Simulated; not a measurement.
**C$_{3}$H$_{11}$Al: molecular dynamics (part 1 of 5)**

System: C$_{3}$H$_{11}$Al.
Method: RKS PBE0-D4/def2-SVP.

It belongs to a series of runs on one base structure; here: dynamics from the highest image of the converged band. Figures and captions count atoms from 1; the log counts them from 0 in places.

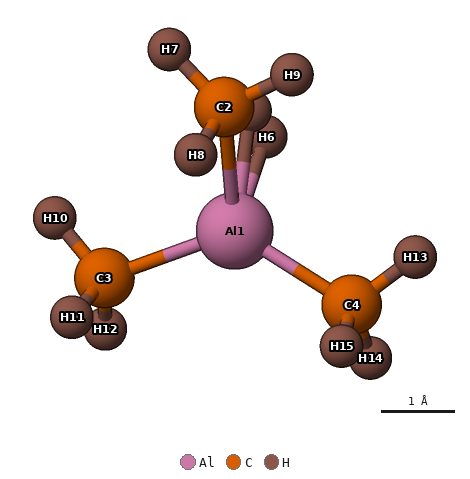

Fig. 1: The structure as given in the input (ball-and-stick view, seen at a tilt; atoms are numbered from 1 in the order of the input). Sticks mark near contacts. Bond lengths as drawn: Al–C 1.95 to 2.15 Å, Al–H 1.67 to 1.76 Å and C–H 1.10 to 1.11 Å.

Input:
```yaml
crystal:
  periodic: [false, false, false]
  atoms:
    - { symbol: Al, position_ang: [-0.131671, -0.219984, -0.28839] }
    - { symbol: C, position_ang: [0.364487, 1.648466, 0.645043] }
    - { symbol: C, position_ang: [-1.751029, -0.953178, 0.523693] }
    - { symbol: C, position_ang: [1.515734, -1.135362, -0.805735] }
    - { symbol: H, position_ang: [-0.217081, 1.395458, -0.70414] }
    - { symbol: H, position_ang: [-0.593377, 0.906152, -1.561814] }
    - { symbol: H, position_ang: [-0.395266, 2.398909, 0.912053] }
    - { symbol: H, position_ang: [0.599865, 1.108119, 1.581636] }
    - { symbol: H, position_ang: [1.287344, 2.158741, 0.331039] }
    - { symbol: H, position_ang: [-2.531018, -0.184687, 0.647904] }
    - { symbol: H, position_ang: [-1.539784, -1.371426, 1.52276] }
    - { symbol: H, position_ang: [-2.183057, -1.767583, -0.080427] }
    - { symbol: H, position_ang: [2.227477, -0.451981, -1.296094] }
    - { symbol: H, position_ang: [1.322846, -1.96762, -1.502017] }
    - { symbol: H, position_ang: [2.02453, -1.564021, 0.07449] }
basis:
  gaussian: { orbitals: def2-SVP }
hamiltonian:
  xc: pbe0
  dispersion: d4
md:
  timestep: 0.5
  n_steps: 200
  ensemble: nve
  temperature: 300.0
  initial_velocities: maxwell_boltzmann
  seed: 5081
```

Launch command:
```bash
dft run input.yaml --threads 2 --pin off --max-ram 3072MiB --backend cpu --events-out ev --progress --plain --runs-dir out
```

What the program printed:
```
Engine: dft, aarch64-unknown-linux-gnu
Functional definition: PBE0
  parameter a = 0.25
  parameter kappa = 0.804
  parameter beta = 0.06672455060314922
  exchange = (1 - a)*pbe_x(kappa = kappa, mu = beta*pi^2/3) + a*exact_x
  correlation = pbe_c(beta = beta)
1262 factors; integrals over basis functions are off by at most 2.8e-4 eV
mean field evaluation 1: about -9862.5238 eV, gradient 7.0e1 eV
mean field evaluation 2: about -9858.2287 eV, gradient 7.6e1 eV
mean field evaluation 4: about -9874.4528 eV, gradient 2.4e0 eV
mean field evaluation 8: about -9874.4839 eV, gradient 7.4e-2 eV
mean field evaluation 16: about -9874.4839 eV, gradient 3.9e-5 eV
mean field -9874.48392407 eV, -362.8805910442 hartree, gradient 3.9e-5 eV, S^2 0.000000; 0 other end points of the search recorded, 0 dependent functions left out
the calculation of the forces begins
reference -9874.48395560 eV, -362.8805922026 hartree; 21, 21 occupied and 94, 94 virtual orbitals, 1262 factors
md step     0: t =     0.00 fs  T =   300.0 K  F+E_penalty+E_count = -9874.69971645 eV  E_kin = 0.504114 eV  conserved = -9874.19560245 eV  (24 SCF iters)
these checks for a lower state are left out or cut short: starts, cluster_reference, orbital_swaps, neighbouring_geometries, increment
1262 factors; integrals over basis functions are off by at most 3.0e-4 eV
mean field -9874.47572543 eV, -362.8802897494 hartree, gradient 5.9e-5 eV, S^2 0.000000; 0 other end points of the search recorded, 0 dependent functions left out
the calculation of the forces begins
reference -9874.47575698 eV, -362.8802909089 hartree; 21, 21 occupied and 94, 94 virtual orbitals, 1262 factors
md step     1: t =     0.50 fs  T =   295.2 K  F+E_penalty+E_count = -9874.69154213 eV  E_kin = 0.496118 eV  conserved = -9874.19542449 eV  (24 SCF iters, 3 dispersion substeps)
[... from here on the SCF iterations and repeated set-up lines of each step are left out, up to the last step ...]
md step     2: t =     1.00 fs  T =   282.6 K  F+E_penalty+E_count = -9874.66980842 eV  E_kin = 0.474831 eV  conserved = -9874.19497787 eV  (24 SCF iters, 3 dispersion substeps)
md step     3: t =     1.50 fs  T =   266.0 K  F+E_penalty+E_count = -9874.64145993 eV  E_kin = 0.447060 eV  conserved = -9874.19440035 eV  (25 SCF iters, 3 dispersion substeps)
md step     4: t =     2.00 fs  T =   250.9 K  F+E_penalty+E_count = -9874.61549236 eV  E_kin = 0.421618 eV  conserved = -9874.19387388 eV  (25 SCF iters, 3 dispersion substeps)
md step     5: t =     2.50 fs  T =   241.9 K  F+E_penalty+E_count = -9874.60011361 eV  E_kin = 0.406551 eV  conserved = -9874.19356231 eV  (24 SCF iters, 3 dispersion substeps)
md step     6: t =     3.00 fs  T =   242.0 K  F+E_penalty+E_count = -9874.60020653 eV  E_kin = 0.406661 eV  conserved = -9874.19354538 eV  (24 SCF iters, 3 dispersion substeps)
md step     7: t =     3.50 fs  T =   251.3 K  F+E_penalty+E_count = -9874.61609134 eV  E_kin = 0.422303 eV  conserved = -9874.19378823 eV  (24 SCF iters, 3 dispersion substeps)
md step     8: t =     4.00 fs  T =   267.7 K  F+E_penalty+E_count = -9874.64404251 eV  E_kin = 0.449874 eV  conserved = -9874.19416884 eV  (24 SCF iters, 3 dispersion substeps)
md step     9: t =     4.50 fs  T =   287.8 K  F+E_penalty+E_count = -9874.67816327 eV  E_kin = 0.483621 eV  conserved = -9874.19454221 eV  (24 SCF iters, 3 dispersion substeps)
md step    10: t =     5.00 fs  T =   308.2 K  F+E_penalty+E_count = -9874.71266701 eV  E_kin = 0.517870 eV  conserved = -9874.19479741 eV  (24 SCF iters, 3 dispersion substeps)
md step    11: t =     5.50 fs  T =   326.6 K  F+E_penalty+E_count = -9874.74368707 eV  E_kin = 0.548805 eV  conserved = -9874.19488247 eV  (24 SCF iters, 3 dispersion substeps)
md step    12: t =     6.00 fs  T =   342.4 K  F+E_penalty+E_count = -9874.77018930 eV  E_kin = 0.575384 eV  conserved = -9874.19480502 eV  (23 SCF iters, 3 dispersion substeps)
md step    13: t =     6.50 fs  T =   356.6 K  F+E_penalty+E_count = -9874.79392669 eV  E_kin = 0.599296 eV  conserved = -9874.19463032 eV  (23 SCF iters, 3 dispersion substeps)
md step    14: t =     7.00 fs  T =   371.3 K  F+E_penalty+E_count = -9874.81844885 eV  E_kin = 0.623965 eV  conserved = -9874.19448426 eV  (23 SCF iters, 3 dispersion substeps)
md step    15: t =     7.50 fs  T =   388.4 K  F+E_penalty+E_count = -9874.84717561 eV  E_kin = 0.652644 eV  conserved = -9874.19453184 eV  (23 SCF iters, 3 dispersion substeps)
md step    16: t =     8.00 fs  T =   408.3 K  F+E_penalty+E_count = -9874.88091753 eV  E_kin = 0.686018 eV  conserved = -9874.19489943 eV  (23 SCF iters, 3 dispersion substeps)
md step    17: t =     8.50 fs  T =   428.8 K  F+E_penalty+E_count = -9874.91607373 eV  E_kin = 0.720536 eV  conserved = -9874.19553742 eV  (23 SCF iters, 3 dispersion substeps)
md step    18: t =     9.00 fs  T =   445.9 K  F+E_penalty+E_count = -9874.94546963 eV  E_kin = 0.749345 eV  conserved = -9874.19612505 eV  (23 SCF iters, 3 dispersion substeps)
md step    19: t =     9.50 fs  T =   456.3 K  F+E_penalty+E_count = -9874.96302071 eV  E_kin = 0.766829 eV  conserved = -9874.19619141 eV  (23 SCF iters, 3 dispersion substeps)
md step    20: t =    10.00 fs  T =   461.0 K  F+E_penalty+E_count = -9874.97024089 eV  E_kin = 0.774728 eV  conserved = -9874.19551304 eV  (25 SCF iters, 3 dispersion substeps)
md step    21: t =    10.50 fs  T =   466.8 K  F+E_penalty+E_count = -9874.97887533 eV  E_kin = 0.784380 eV  conserved = -9874.19449567 eV  (24 SCF iters, 3 dispersion substeps)
md step    22: t =    11.00 fs  T =   482.4 K  F+E_penalty+E_count = -9875.00461733 eV  E_kin = 0.810631 eV  conserved = -9874.19398620 eV  (23 SCF iters, 3 dispersion substeps)
md step    23: t =    11.50 fs  T =   512.1 K  F+E_penalty+E_count = -9875.05502843 eV  E_kin = 0.860572 eV  conserved = -9874.19445648 eV  (23 SCF iters, 3 dispersion substeps)
md step    24: t =    12.00 fs  T =   551.9 K  F+E_penalty+E_count = -9875.12294886 eV  E_kin = 0.927441 eV  conserved = -9874.19550752 eV  (23 SCF iters, 3 dispersion substeps)
md step    25: t =    12.50 fs  T =   592.6 K  F+E_penalty+E_count = -9875.19209686 eV  E_kin = 0.995737 eV  conserved = -9874.19636009 eV  (23 SCF iters, 3 dispersion substeps)
md step    26: t =    13.00 fs  T =   625.9 K  F+E_penalty+E_count = -9875.24831212 eV  E_kin = 1.051696 eV  conserved = -9874.19661564 eV  (24 SCF iters, 3 dispersion substeps)
md step    27: t =    13.50 fs  T =   648.3 K  F+E_penalty+E_count = -9875.28586279 eV  E_kin = 1.089456 eV  conserved = -9874.19640720 eV  (24 SCF iters, 3 dispersion substeps)
md step    28: t =    14.00 fs  T =   660.6 K  F+E_penalty+E_count = -9875.30616344 eV  E_kin = 1.110107 eV  conserved = -9874.19605607 eV  (24 SCF iters, 3 dispersion substeps)
md step    29: t =    14.50 fs  T =   665.1 K  F+E_penalty+E_count = -9875.31336727 eV  E_kin = 1.117600 eV  conserved = -9874.19576749 eV  (24 SCF iters, 3 dispersion substeps)
md step    30: t =    15.00 fs  T =   664.0 K  F+E_penalty+E_count = -9875.31128674 eV  E_kin = 1.115718 eV  conserved = -9874.19556886 eV  (24 SCF iters, 3 dispersion substeps)
md step    31: t =    15.50 fs  T =   659.0 K  F+E_penalty+E_count = -9875.30279536 eV  E_kin = 1.107401 eV  conserved = -9874.19539450 eV  (24 SCF iters, 3 dispersion substeps)
md step    32: t =    16.00 fs  T =   651.9 K  F+E_penalty+E_count = -9875.29065527 eV  E_kin = 1.095481 eV  conserved = -9874.19517441 eV  (24 SCF iters, 3 dispersion substeps)
md step    33: t =    16.50 fs  T =   644.9 K  F+E_penalty+E_count = -9875.27848260 eV  E_kin = 1.083606 eV  conserved = -9874.19487687 eV  (24 SCF iters, 3 dispersion substeps)
md step    34: t =    17.00 fs  T =   640.7 K  F+E_penalty+E_count = -9875.27116704 eV  E_kin = 1.076649 eV  conserved = -9874.19451809 eV  (24 SCF iters, 3 dispersion substeps)
md step    35: t =    17.50 fs  T =   642.9 K  F+E_penalty+E_count = -9875.27453658 eV  E_kin = 1.080367 eV  conserved = -9874.19416991 eV  (24 SCF iters, 3 dispersion substeps)
md step    36: t =    18.00 fs  T =   654.7 K  F+E_penalty+E_count = -9875.29416437 eV  E_kin = 1.100201 eV  conserved = -9874.19396359 eV  (23 SCF iters, 3 dispersion substeps)
md step    37: t =    18.50 fs  T =   678.0 K  F+E_penalty+E_count = -9875.33329419 eV  E_kin = 1.139223 eV  conserved = -9874.19407084 eV  (24 SCF iters, 3 dispersion substeps)
md step    38: t =    19.00 fs  T =   711.5 K  F+E_penalty+E_count = -9875.39025384 eV  E_kin = 1.195620 eV  conserved = -9874.19463378 eV  (24 SCF iters, 3 dispersion substeps)
md step    39: t =    19.50 fs  T =   750.3 K  F+E_penalty+E_count = -9875.45646629 eV  E_kin = 1.260815 eV  conserved = -9874.19565121 eV  (23 SCF iters, 3 dispersion substeps)
md step    40: t =    20.00 fs  T =   785.5 K  F+E_penalty+E_count = -9875.51674405 eV  E_kin = 1.319866 eV  conserved = -9874.19687762 eV  (24 SCF iters, 3 dispersion substeps)
md step    41: t =    20.50 fs  T =   806.7 K  F+E_penalty+E_count = -9875.55329087 eV  E_kin = 1.355481 eV  conserved = -9874.19781013 eV  (24 SCF iters, 3 dispersion substeps)
md step    42: t =    21.00 fs  T =   806.7 K  F+E_penalty+E_count = -9875.55340018 eV  E_kin = 1.355549 eV  conserved = -9874.19785116 eV  (25 SCF iters, 3 dispersion substeps)
md step    43: t =    21.50 fs  T =   786.4 K  F+E_penalty+E_count = -9875.51813127 eV  E_kin = 1.321427 eV  conserved = -9874.19670423 eV  (24 SCF iters, 3 dispersion substeps)
md step    44: t =    22.00 fs  T =   756.5 K  F+E_penalty+E_count = -9875.46602125 eV  E_kin = 1.271198 eV  conserved = -9874.19482325 eV  (24 SCF iters, 3 dispersion substeps)
md step    45: t =    22.50 fs  T =   733.4 K  F+E_penalty+E_count = -9875.42575477 eV  E_kin = 1.232403 eV  conserved = -9874.19335222 eV  (23 SCF iters, 3 dispersion substeps)
md step    46: t =    23.00 fs  T =   729.7 K  F+E_penalty+E_count = -9875.41940272 eV  E_kin = 1.226175 eV  conserved = -9874.19322732 eV  (24 SCF iters, 3 dispersion substeps)
md step    47: t =    23.50 fs  T =   746.7 K  F+E_penalty+E_count = -9875.44900623 eV  E_kin = 1.254696 eV  conserved = -9874.19431059 eV  (24 SCF iters, 3 dispersion substeps)
md step    48: t =    24.00 fs  T =   775.2 K  F+E_penalty+E_count = -9875.49828498 eV  E_kin = 1.302607 eV  conserved = -9874.19567762 eV  (24 SCF iters, 3 dispersion substeps)
md step    49: t =    24.50 fs  T =   802.9 K  F+E_penalty+E_count = -9875.54574863 eV  E_kin = 1.349170 eV  conserved = -9874.19657837 eV  (24 SCF iters, 3 dispersion substeps)
md step    50: t =    25.00 fs  T =   820.8 K  F+E_penalty+E_count = -9875.57607075 eV  E_kin = 1.379211 eV  conserved = -9874.19686020 eV  (24 SCF iters, 3 dispersion substeps)
md step    51: t =    25.50 fs  T =   825.1 K  F+E_penalty+E_count = -9875.58318759 eV  E_kin = 1.386467 eV  conserved = -9874.19672058 eV  (23 SCF iters, 3 dispersion substeps)
md step    52: t =    26.00 fs  T =   816.2 K  F+E_penalty+E_count = -9875.56795413 eV  E_kin = 1.371579 eV  conserved = -9874.19637493 eV  (24 SCF iters, 3 dispersion substeps)
md step    53: t =    26.50 fs  T =   796.9 K  F+E_penalty+E_count = -9875.53505472 eV  E_kin = 1.339119 eV  conserved = -9874.19593560 eV  (24 SCF iters, 3 dispersion substeps)
md step    54: t =    27.00 fs  T =   771.1 K  F+E_penalty+E_count = -9875.49118156 eV  E_kin = 1.295744 eV  conserved = -9874.19543806 eV  (24 SCF iters, 3 dispersion substeps)
md step    55: t =    27.50 fs  T =   743.5 K  F+E_penalty+E_count = -9875.44430294 eV  E_kin = 1.249406 eV  conserved = -9874.19489661 eV  (24 SCF iters, 3 dispersion substeps)
md step    56: t =    28.00 fs  T =   719.4 K  F+E_penalty+E_count = -9875.40324609 eV  E_kin = 1.208896 eV  conserved = -9874.19434962 eV  (24 SCF iters, 3 dispersion substeps)
md step    57: t =    28.50 fs  T =   704.0 K  F+E_penalty+E_count = -9875.37691028 eV  E_kin = 1.183017 eV  conserved = -9874.19389299 eV  (24 SCF iters, 3 dispersion substeps)
md step    58: t =    29.00 fs  T =   701.6 K  F+E_penalty+E_count = -9875.37263902 eV  E_kin = 1.178954 eV  conserved = -9874.19368519 eV  (24 SCF iters, 3 dispersion substeps)
md step    59: t =    29.50 fs  T =   714.0 K  F+E_penalty+E_count = -9875.39372803 eV  E_kin = 1.199826 eV  conserved = -9874.19390220 eV  (24 SCF iters, 3 dispersion substeps)
md step    60: t =    30.00 fs  T =   739.2 K  F+E_penalty+E_count = -9875.43681936 eV  E_kin = 1.242181 eV  conserved = -9874.19463799 eV  (24 SCF iters, 3 dispersion substeps)
md step    61: t =    30.50 fs  T =   770.6 K  F+E_penalty+E_count = -9875.49069406 eV  E_kin = 1.294901 eV  conserved = -9874.19579264 eV  (24 SCF iters, 3 dispersion substeps)
md step    62: t =    31.00 fs  T =   798.1 K  F+E_penalty+E_count = -9875.53809170 eV  E_kin = 1.341077 eV  conserved = -9874.19701438 eV  (24 SCF iters, 3 dispersion substeps)
md step    63: t =    31.50 fs  T =   811.5 K  F+E_penalty+E_count = -9875.56133191 eV  E_kin = 1.363583 eV  conserved = -9874.19774861 eV  (25 SCF iters, 3 dispersion substeps)
md step    64: t =    32.00 fs  T =   805.3 K  F+E_penalty+E_count = -9875.55075459 eV  E_kin = 1.353289 eV  conserved = -9874.19746538 eV  (24 SCF iters, 3 dispersion substeps)
md step    65: t =    32.50 fs  T =   783.3 K  F+E_penalty+E_count = -9875.51227489 eV  E_kin = 1.316189 eV  conserved = -9874.19608636 eV  (24 SCF iters, 3 dispersion substeps)
md step    66: t =    33.00 fs  T =   757.8 K  F+E_penalty+E_count = -9875.46778337 eV  E_kin = 1.273461 eV  conserved = -9874.19432199 eV  (24 SCF iters, 3 dispersion substeps)
md step    67: t =    33.50 fs  T =   744.4 K  F+E_penalty+E_count = -9875.44412436 eV  E_kin = 1.250795 eV  conserved = -9874.19332931 eV  (24 SCF iters, 3 dispersion substeps)
md step    68: t =    34.00 fs  T =   751.3 K  F+E_penalty+E_count = -9875.45621193 eV  E_kin = 1.262518 eV  conserved = -9874.19369409 eV  (24 SCF iters, 3 dispersion substeps)
md step    69: t =    34.50 fs  T =   775.8 K  F+E_penalty+E_count = -9875.49853172 eV  E_kin = 1.303623 eV  conserved = -9874.19490852 eV  (24 SCF iters, 3 dispersion substeps)
md step    70: t =    35.00 fs  T =   807.0 K  F+E_penalty+E_count = -9875.55215275 eV  E_kin = 1.356110 eV  conserved = -9874.19604323 eV  (24 SCF iters, 3 dispersion substeps)
md step    71: t =    35.50 fs  T =   834.1 K  F+E_penalty+E_count = -9875.59826228 eV  E_kin = 1.401638 eV  conserved = -9874.19662431 eV  (24 SCF iters, 3 dispersion substeps)
md step    72: t =    36.00 fs  T =   850.5 K  F+E_penalty+E_count = -9875.62588845 eV  E_kin = 1.429157 eV  conserved = -9874.19673156 eV  (24 SCF iters, 3 dispersion substeps)
md step    73: t =    36.50 fs  T =   854.0 K  F+E_penalty+E_count = -9875.63160643 eV  E_kin = 1.435001 eV  conserved = -9874.19660538 eV  (24 SCF iters, 3 dispersion substeps)
md step    74: t =    37.00 fs  T =   845.0 K  F+E_penalty+E_count = -9875.61636089 eV  E_kin = 1.419992 eV  conserved = -9874.19636848 eV  (25 SCF iters, 3 dispersion substeps)
md step    75: t =    37.50 fs  T =   825.7 K  F+E_penalty+E_count = -9875.58355985 eV  E_kin = 1.387548 eV  conserved = -9874.19601161 eV  (24 SCF iters, 3 dispersion substeps)
md step    76: t =    38.00 fs  T =   799.5 K  F+E_penalty+E_count = -9875.53895846 eV  E_kin = 1.343463 eV  conserved = -9874.19549585 eV  (25 SCF iters, 3 dispersion substeps)
md step    77: t =    38.50 fs  T =   771.3 K  F+E_penalty+E_count = -9875.49099008 eV  E_kin = 1.296148 eV  conserved = -9874.19484176 eV  (24 SCF iters, 3 dispersion substeps)
md step    78: t =    39.00 fs  T =   747.5 K  F+E_penalty+E_count = -9875.45024140 eV  E_kin = 1.256075 eV  conserved = -9874.19416656 eV  (24 SCF iters, 3 dispersion substeps)
md step    79: t =    39.50 fs  T =   734.3 K  F+E_penalty+E_count = -9875.42750250 eV  E_kin = 1.233834 eV  conserved = -9874.19366852 eV  (24 SCF iters, 3 dispersion substeps)
md step    80: t =    40.00 fs  T =   736.2 K  F+E_penalty+E_count = -9875.43065312 eV  E_kin = 1.237094 eV  conserved = -9874.19355918 eV  (24 SCF iters, 3 dispersion substeps)
md step    81: t =    40.50 fs  T =   754.3 K  F+E_penalty+E_count = -9875.46143816 eV  E_kin = 1.267472 eV  conserved = -9874.19396568 eV  (23 SCF iters, 3 dispersion substeps)
md step    82: t =    41.00 fs  T =   784.8 K  F+E_penalty+E_count = -9875.51361365 eV  E_kin = 1.318764 eV  conserved = -9874.19485014 eV  (24 SCF iters, 3 dispersion substeps)
md step    83: t =    41.50 fs  T =   819.9 K  F+E_penalty+E_count = -9875.57367997 eV  E_kin = 1.377698 eV  conserved = -9874.19598183 eV  (23 SCF iters, 3 dispersion substeps)
md step    84: t =    42.00 fs  T =   849.6 K  F+E_penalty+E_count = -9875.62460079 eV  E_kin = 1.427633 eV  conserved = -9874.19696763 eV  (25 SCF iters, 3 dispersion substeps)
md step    85: t =    42.50 fs  T =   865.6 K  F+E_penalty+E_count = -9875.65194177 eV  E_kin = 1.454586 eV  conserved = -9874.19735590 eV  (25 SCF iters, 3 dispersion substeps)
md step    86: t =    43.00 fs  T =   865.1 K  F+E_penalty+E_count = -9875.65063622 eV  E_kin = 1.453771 eV  conserved = -9874.19686508 eV  (24 SCF iters, 3 dispersion substeps)
md step    87: t =    43.50 fs  T =   852.9 K  F+E_penalty+E_count = -9875.62882676 eV  E_kin = 1.433141 eV  conserved = -9874.19568575 eV  (24 SCF iters, 3 dispersion substeps)
md step    88: t =    44.00 fs  T =   839.1 K  F+E_penalty+E_count = -9875.60457233 eV  E_kin = 1.410034 eV  conserved = -9874.19453831 eV  (25 SCF iters, 3 dispersion substeps)
md step    89: t =    44.50 fs  T =   833.7 K  F+E_penalty+E_count = -9875.59511302 eV  E_kin = 1.400942 eV  conserved = -9874.19417069 eV  (25 SCF iters, 3 dispersion substeps)
md step    90: t =    45.00 fs  T =   839.9 K  F+E_penalty+E_count = -9875.60606870 eV  E_kin = 1.411391 eV  conserved = -9874.19467773 eV  (24 SCF iters, 3 dispersion substeps)
md step    91: t =    45.50 fs  T =   853.6 K  F+E_penalty+E_count = -9875.62992816 eV  E_kin = 1.434435 eV  conserved = -9874.19549279 eV  (23 SCF iters, 3 dispersion substeps)
md step    92: t =    46.00 fs  T =   867.6 K  F+E_penalty+E_count = -9875.65397511 eV  E_kin = 1.457929 eV  conserved = -9874.19604609 eV  (25 SCF iters, 3 dispersion substeps)
md step    93: t =    46.50 fs  T =   876.3 K  F+E_penalty+E_count = -9875.66871057 eV  E_kin = 1.472497 eV  conserved = -9874.19621332 eV  (23 SCF iters, 3 dispersion substeps)
md step    94: t =    47.00 fs  T =   877.2 K  F+E_penalty+E_count = -9875.67025115 eV  E_kin = 1.474073 eV  conserved = -9874.19617847 eV  (23 SCF iters, 3 dispersion substeps)
md step    95: t =    47.50 fs  T =   870.1 K  F+E_penalty+E_count = -9875.65813545 eV  E_kin = 1.462030 eV  conserved = -9874.19610527 eV  (24 SCF iters, 3 dispersion substeps)
md step    96: t =    48.00 fs  T =   855.2 K  F+E_penalty+E_count = -9875.63305296 eV  E_kin = 1.437055 eV  conserved = -9874.19599774 eV  (24 SCF iters, 3 dispersion substeps)
md step    97: t =    48.50 fs  T =   833.7 K  F+E_penalty+E_count = -9875.59667374 eV  E_kin = 1.400909 eV  conserved = -9874.19576490 eV  (25 SCF iters, 3 dispersion substeps)
md step    98: t =    49.00 fs  T =   807.8 K  F+E_penalty+E_count = -9875.55282755 eV  E_kin = 1.357484 eV  conserved = -9874.19534361 eV  (24 SCF iters, 3 dispersion substeps)
md step    99: t =    49.50 fs  T =   781.7 K  F+E_penalty+E_count = -9875.50829281 eV  E_kin = 1.313515 eV  conserved = -9874.19477809 eV  (24 SCF iters, 3 dispersion substeps)
md step   100: t =    50.00 fs  T =   760.4 K  F+E_penalty+E_count = -9875.47200810 eV  E_kin = 1.277781 eV  conserved = -9874.19422745 eV  (24 SCF iters, 3 dispersion substeps)
md step   101: t =    50.50 fs  T =   749.0 K  F+E_penalty+E_count = -9875.45259209 eV  E_kin = 1.258684 eV  conserved = -9874.19390794 eV  (25 SCF iters, 3 dispersion substeps)
```

Run time: the PBE0-D4/def2-SVP dynamics run behind this (15 atoms in its input) took 7.2 min (wall time) on 2 threads of Arm Neoverse V2, with a peak memory of 0.26 GiB. The host was shared, and the program was a development build.
